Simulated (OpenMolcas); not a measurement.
# One shape, several levels: N2H (dinitrogen monohydride)

Wanted: a comparison of 3 runs (UHF/STO-3G, UM06-2X/STO-3G, UPBE/STO-3G) of N2H (dinitrogen monohydride). 

The calculation is run with OpenMolcas 26.06.

**1. The molecule**

N2H: 3 atoms, total charge 0, spin state doublet. SMILES: `[N]=N`. The coordinates come from a PBE0-D4/def2-TZVP relaxation.

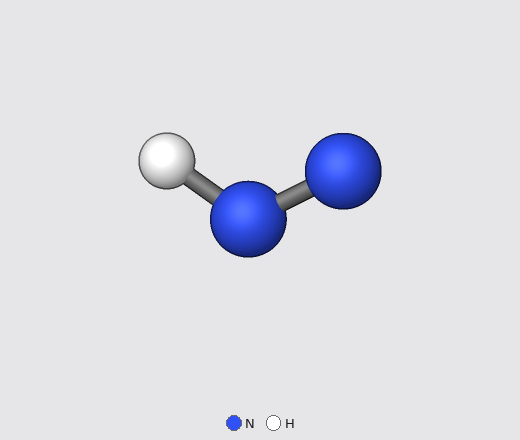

The structure, seen from a chosen angle (nitrogen blue, hydrogen white).

**2. The energy at UHF/STO-3G (run 1)**

input.xyz

```xyz
3

N      0.710530    -0.606720     0.326180
N     -0.268660    -0.217710    -0.170100
H     -0.441870     0.824430    -0.156080
```

run.input

```
&GATEWAY
  BasLib = $CurrDir
  Coord = input.xyz
  Basis = STO-3G
  Group = NoSym

&SEWARD

&SCF
  UHF
  Spin = 2
  Thresholds = 1e-10 1e-07 1e-07 1e-05
  PrOrbitals = 1 1
```

The basis set STO-3G is read from a file made from the Basis Set Exchange's data (not shown).

The run is started by

```bash
$ export MOLCAS_MEM=1860
$ pymolcas run.input > run.log
```

The log of the run:

```text
--- Start Module: gateway ---
[...]
--- Stop Module: gateway /rc=_RC_ALL_IS_WELL_ ---
--- Start Module: seward ---
[...]
      Basis functions           11
--- Stop Module: seward /rc=_RC_ALL_IS_WELL_ ---
--- Start Module: scf ---
[...]
       Convergence after  22 Iterations
[...]
::    Total SCF energy                               -107.9865884244
[...]
      Total spin, S                                     0.5825889368
[...]
      Total electronic charge=   15.000000
      Total            charge=   -0.000000
[...]
      Dipole Moment (debye):
      Origin of the operator (angstrom)=    0.1979   -0.3693    0.0699
                   X= -3.8547E-01               Y=  1.7673E+00               Z= -2.6535E-02           Total=  1.8090E+00
      Quadrupole Moment (debye*angstrom):
[...]
--- Stop Module: scf /rc=_RC_ALL_IS_WELL_ ---
[...]
```

It took 1.9 s on 1 thread of Arm Neoverse V1, shared host; peak memory 0.37 GiB.

**3. The energy at UM06-2X/STO-3G (run 2)**

input.xyz is that of step 2.

run.input

```
* HN2 Kohn-Sham DFT
>>> EXPORT MOLCAS_PRINT=2
&GATEWAY
BasLib
$CurrDir
Coord
input.xyz
Basis
STO-3G
Group
NoSym
&SEWARD
GridInput
Grid=UltraFine
End of Grid
&SCF
UHF
Spin
2
KSDFT
M062X
Thresholds
1e-10 1e-07 1e-07 1e-05
PrOrbitals
1 1
```

The basis set STO-3G is read from a file made from the Basis Set Exchange's data (not shown).

The run is started by

```bash
$ export MOLCAS_MEM=1860
$ pymolcas run.input > run.log
```

The log of the run:

```text
--- Start Module: gateway ---
[...]
--- Stop Module: gateway /rc=_RC_ALL_IS_WELL_ ---
--- Start Module: seward ---
[...]
      Basis functions           11
--- Stop Module: seward /rc=_RC_ALL_IS_WELL_ ---
--- Start Module: scf ---
[...]
       Convergence after  14 Iterations
[...]
::    Total KS-DFT energy                            -108.5474744138
[...]
      Total spin, S                                     0.5025641237
[...]
      Total electronic charge=   15.000000
      Total            charge=   -0.000000
[...]
      Dipole Moment (debye):
      Origin of the operator (angstrom)=    0.1979   -0.3693    0.0699
                   X= -5.7679E-01               Y=  1.7363E+00               Z= -1.3468E-01           Total=  1.8346E+00
      Quadrupole Moment (debye*angstrom):
[...]
--- Stop Module: scf /rc=_RC_ALL_IS_WELL_ ---
[...]
```

It took 5.4 s on 1 thread of Arm Neoverse V1, shared host; peak memory 0.37 GiB.

**4. A single-point energy at UPBE/STO-3G (run 3)**

input.xyz is that of step 3.

run.input

```
>>> EXPORT MOLCAS_PRINT=2

&GATEWAY
 BasLib
 $CurrDir
 Coord
 input.xyz
 Basis
 STO-3G
 Group
 NoSym

&SEWARD
 GridInput
 Grid=UltraFine
 End of Grid

&SCF
 UHF
 Spin
 2
 KSDFT
 PBE
 Thresholds
 1e-10 1e-07 1e-07 1e-05
 PrOrbitals
 1 1
```

The basis set STO-3G is read from a file made from the Basis Set Exchange's data (not shown).

The run is started by

```bash
$ export MOLCAS_MEM=1860
$ pymolcas run.input > run.log
```

The log of the run:

```text
--- Start Module: gateway ---
[...]
--- Stop Module: gateway /rc=_RC_ALL_IS_WELL_ ---
--- Start Module: seward ---
[...]
      Basis functions           11
--- Stop Module: seward /rc=_RC_ALL_IS_WELL_ ---
--- Start Module: scf ---
[...]
       Convergence after  13 Iterations
[...]
::    Total KS-DFT energy                            -108.4335921655
[...]
      Total spin, S                                     0.5008579326
[...]
      Total electronic charge=   15.000000
      Total            charge=   -0.000000
[...]
      Dipole Moment (debye):
      Origin of the operator (angstrom)=    0.1979   -0.3693    0.0699
                   X= -6.1555E-01               Y=  1.6670E+00               Z= -1.6319E-01           Total=  1.7845E+00
      Quadrupole Moment (debye*angstrom):
[...]
--- Stop Module: scf /rc=_RC_ALL_IS_WELL_ ---
[...]
```

Wall time 4.2 s (1 thread of Arm Neoverse V1, shared host); peak memory 0.37 GiB.

**5. Overview of the runs**

| run | level | integration grid | energy (Eh) | dipole moment (D) | HOMO energy (eV) | LUMO energy (eV) | wall time |
| --- | --- | --- | --- | --- | --- | --- | --- |
| 1 | UHF/STO-3G | – | -107.986588 | 1.81 | -8.49 | 7.65 | 1.9 s |
| 2 | UM06-2X/STO-3G | UltraFine | -108.547474 | 1.83 | -5.23 | 2.48 | 5.4 s |
| 3 | UPBE/STO-3G | UltraFine | -108.433592 | 1.78 | -1.98 | -0.09 | 4.2 s |

**6. Outcome**

| quantity | value |
| --- | --- |
| run 3: total energy | -108.43359 Eh |
| run 3: dipole moment | 1.78 D |
| run 3: HOMO energy (highest over α and β) | -1.98 eV |
| run 3: LUMO energy (lowest over α and β) | -0.09 eV |
| run 3: ⟨S²⟩ | 0.752 |

**Reading.** The dipole moment (its size) runs from 1.78 D (UPBE/STO-3G) to 1.83 D (UM06-2X/STO-3G). Totals of different functionals can't be ranked against each other. In runs 1, 2, 3 the basis is minimal, so the values are rough. Spin contamination of the reference: run 1 ⟨S²⟩ = 0.92. All runs together took 12 s, the longest 5.4 s.
